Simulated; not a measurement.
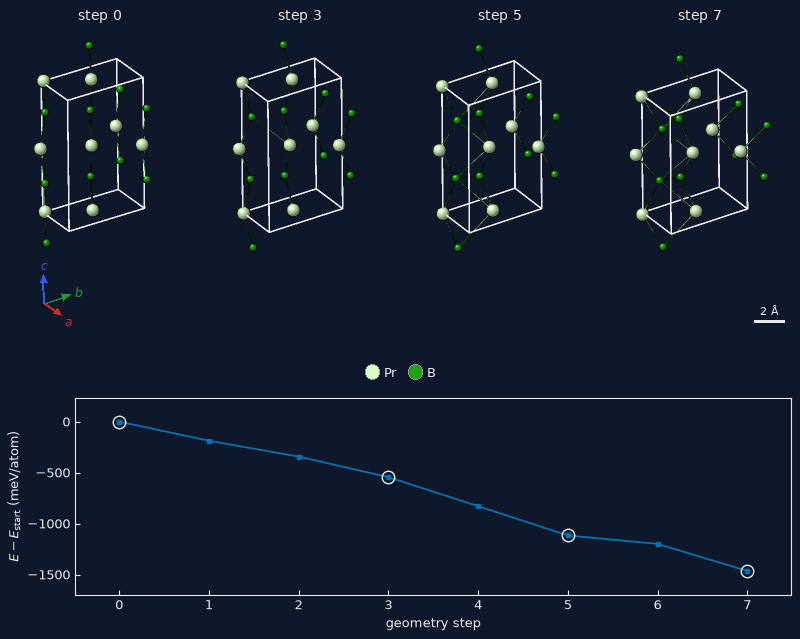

Frames of a relaxation of a crystal of PrB (a generated structure, set up in P1) (coarse preliminary run), marked on the history of the run. The picture is a ball-and-stick view of the cell of the calculation, seen from a free direction.

The calculation used DFT PBE, scalar-relativistic, plane waves, PAW; 4f electrons in the core of a trivalent norm-conserving potential. Set-up: plane-wave cutoff 660 eV; k-point mesh 6 × 4 × 2; occupations gaussian; smearing width 0.2 eV; no spin polarisation; cell and atoms relaxed; force threshold 0.025 eV/Å; at most 60 steps.

**Describe the path.**

The run was cut off at its time limit before the relaxation converged, so the last structure is only a point on the way. The energy falls by 1464 meV per atom in 7 geometry steps. The largest force component goes from 4.5 to 1.2 eV/Å. The pressure goes from 2.27 to −1.85 GPa. The largest move relative to the cell is that of a B atom, 1.22 Å roughly along [3 2 −1]. Largest moves by element: B 1.22 Å, Pr 0.50 Å. The volume changes by −5.9 %, with a 3.426 → 3.649 Å (+6.5 %), b 6.137 → 6.200 Å (+1.0 %), c 9.892 → 8.712 Å (−11.9 %), α 89.0° → 85.5°, β 91.1° → 95.7°, γ 91.1° → 90.5°. Near-neighbour distances that change, for instance: B–B 3.164 → 1.606 Å, B–B 3.117 → 1.594 Å, B–Pr 4.125 → 2.724 Å, B–Pr 4.169 → 2.832 Å. New bonds form, among them: B–B (3.12 → 1.59 Å), B–B (3.16 → 1.61 Å), B–Pr (4.02 → 3.31 Å), B–Pr (4.06 → 2.82 Å). Among the angles between lasting bonds that change: B–Pr–B 166.8° → 99.1°, Pr–B–Pr 171.2° → 105.6°, B–Pr–B 175.1° → 112.6°. The space group stays P1 (No. 1). Cost: 9.4 min on 1 thread of Intel(R) Xeon(R) Processor @ 2.50GHz (Skylake/Cascade Lake) (shared host), peak memory 0.64 GiB. From step 0 to 3: a B atom moves most (0.55 Å), volume −2.9 %, energy −545 meV per atom. From step 3 to 5: a B atom moves most (0.38 Å), volume −3.4 %, energy −572 meV per atom. From step 5 to 7: a B atom moves most (0.32 Å), volume +0.3 %, energy −348 meV per atom.
